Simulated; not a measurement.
AlSiH₄: several calculations on one system

### Relaxation

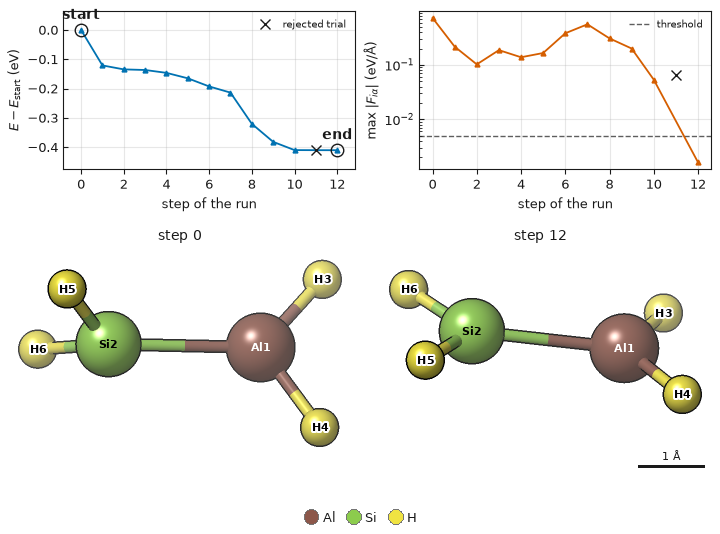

First and last geometry of a relaxation of AlSiH₄ (multiplicity 2), with the history of the run. Style: ball-and-stick. Shown from a free direction.

These are results of UKS PBE0-D4/def2-TZVP, not measurements. Settings: force threshold 0.005 eV/Å; at most 200 steps.

What do the curves and the structures tell?

Answer. It converged. The atom that moves furthest after the best rigid fit is H5 (1.09 Å). By element the largest moves are H 1.09 Å, Si 0.23 Å, Al 0.06 Å. Some distances before and after: Al1–H4 1.566 → 1.584 Å, Al1–H3 1.579 → 1.584 Å, Si2–H5 1.482 → 1.487 Å. Among the angles between lasting bonds that change: H3–Al1–H4 106.5° → 122.9°, Si2–Al1–H3 131.7° → 118.6°, H5–Si2–H6 101.3° → 109.6°. After 11 accepted moves (12 points after the start) the energy has fallen by 0.410 eV. Largest force component: 0.73 eV/Å at the start, 0.0016 eV/Å at the end. The line search rejected the trial step at point 11 of the run, counted from 0. The run took roughly 40 core-seconds on a shared host.

### Relaxation

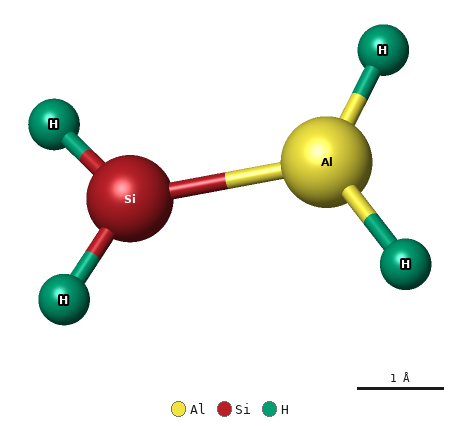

This is the input geometry for a constrained relaxation of AlSiH$_{4}$ (multiplicity 2). A ball-and-stick model, seen at a tilt.

These are results of an electronic-structure code, UKS PBE0-D4/def2-TZVP, not measurements.

Input file:
```yaml
crystal:
  periodic: [false, false, false]
  atoms:
    - {symbol: Al, position_ang: [-0.254151, -1.191391, -0.071163]}
    - {symbol: Si, position_ang: [0.242432, 1.126141, 0.068647]}
    - {symbol: H, position_ang: [-1.091640, -1.991699, 1.339065]}
    - {symbol: H, position_ang: [0.156809, -1.975547, -1.384787]}
    - {symbol: H, position_ang: [0.912036, 1.924151, -0.992036]}
    - {symbol: H, position_ang: [-0.076002, 2.002735, 1.226359]}
basis:
  gaussian: {orbitals: def2-TZVP}
magnetization: {spin_polarized: true, initial_magnetization: 1}
hamiltonian: {xc: pbe0, dispersion: d4}
relax: {f_tol: 0.005, max_steps: 200, constraints: [{distance: [0, 2]}]}
```

### What does the optimiser find from here?

The energy falls by 0.04 kcal/mol in 3 geometry steps. Largest force component: 0.051 eV/Å at the start, 0.0025 eV/Å at the end. H4 moves most after the best rigid fit: 0.031 Å. Largest moves by element: H 0.031 Å, Al 0.019 Å, Si 0.004 Å. Some distances before and after: Al1–Si2 2.374 → 2.369 Å. Among the angles between lasting bonds that change: Si2–Al1–H4 118.5° → 120.6°.

The structure at the end:

```xyz
6

Al   -0.2458   -1.1839   -0.0860
Si    0.2409    1.1298    0.0685
H    -1.0820   -1.9677    1.3342
H     0.1467   -2.0043   -1.3800
H     0.9140    1.9316   -0.9865
H    -0.0844    1.9889    1.2358
```

### Scan

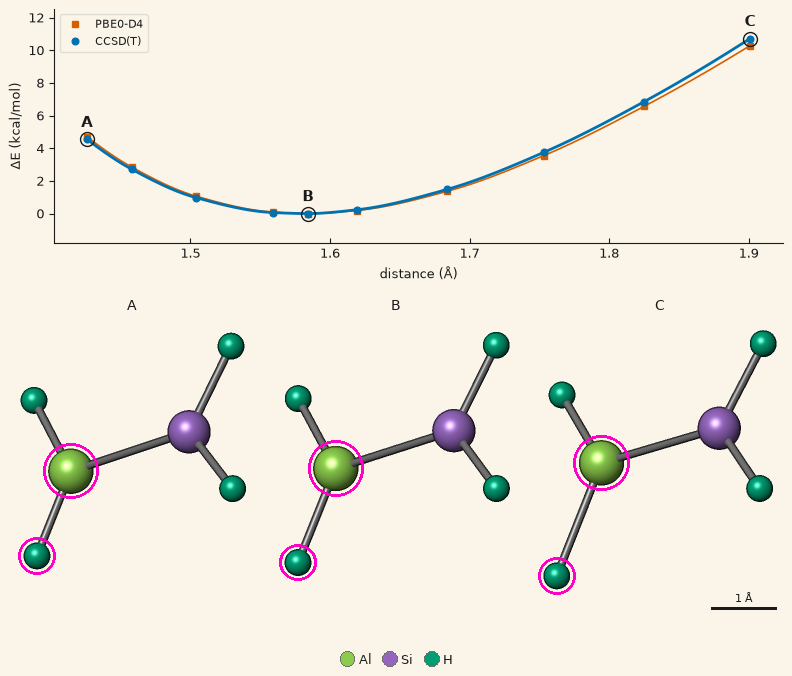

Energy scan for AlSiH$_{4}$ (multiplicity 2), in which one Al–H bond length is varied, with all other coordinates relaxed. The lettered frames are marked on the plot, at the values of CCSD(T). A ball-and-stick model, seen from a free direction. The ringed atoms are those of the scanned coordinate.

Computed with an electronic-structure code: CCSD(T), PBE0-D4, basis def2-TZVPP, on geometries relaxed under the constraint at PBE0-D4/def2-TZVP. Coupled cluster with a frozen core. Energies are counted from the PBE0-D4/def2-TZVP minimum geometry at the same level.

### What does the scan show?

With CCSD(T): of the computed points the lowest is at the distance 1.584 Å, 0.0 kcal/mol. At the ends of the scan the energy is 4.5 kcal/mol (1.426 Å) and 10.7 kcal/mol (1.901 Å). The curvature at the lowest point is about 13 eV/Å² (2.1 mdyn/Å). The well is steeper on the short side, as for any bond. At 1.901 Å the levels give PBE0-D4 10.3 kcal/mol, CCSD(T) 10.7 kcal/mol.
